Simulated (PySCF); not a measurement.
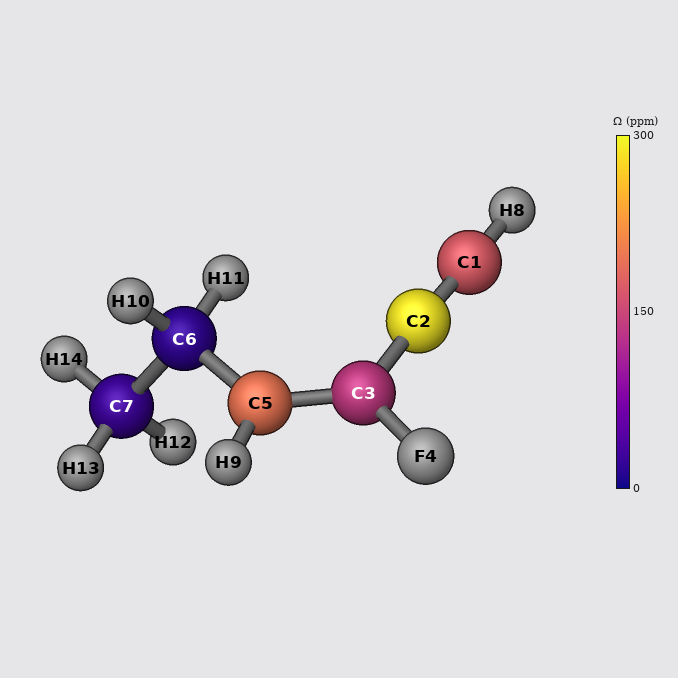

The C atoms are coloured by the span of their shielding tensor. The geometry was computed by an optimisation with GFN2-xTB. No frequency run is at hand to confirm it as a minimum. Level of theory: GIAO PBE0/pcSseg-1 NMR shielding, non-relativistic, gas phase (PySCF 2.14.0). Principal shieldings σ11 ≤ σ22 ≤ σ33, span Ω = σ33 − σ11, skew κ = 3(σiso − σ22)/Ω.

Which C atom has the most anisotropic shielding?

Answer. C2, with a span of 288 ppm.

Give the shielding tensors of the C atoms.

```tsv
atom	σ11	σ22	σ33	σiso	Ω	κ
C1	27.6	49.0	200.0	92.2	172.4	0.75
C2	11.0	14.7	299.5	108.4	288.5	0.97
C3	−52.2	74.9	85.8	36.2	138.0	−0.84
C5	−50.1	68.2	147.8	55.3	197.9	−0.19
C6	149.5	164.5	168.4	160.8	18.9	−0.59
C7	159.1	165.1	186.5	170.2	27.3	0.56
```

Shieldings and span in ppm.

The PBE0/pcSseg-1 NMR shielding run behind this (14 atoms in its input) needed 34 s of wall time on one thread of Arm Neoverse N1, with a peak memory of 0.68 GiB. The host was shared with other jobs.
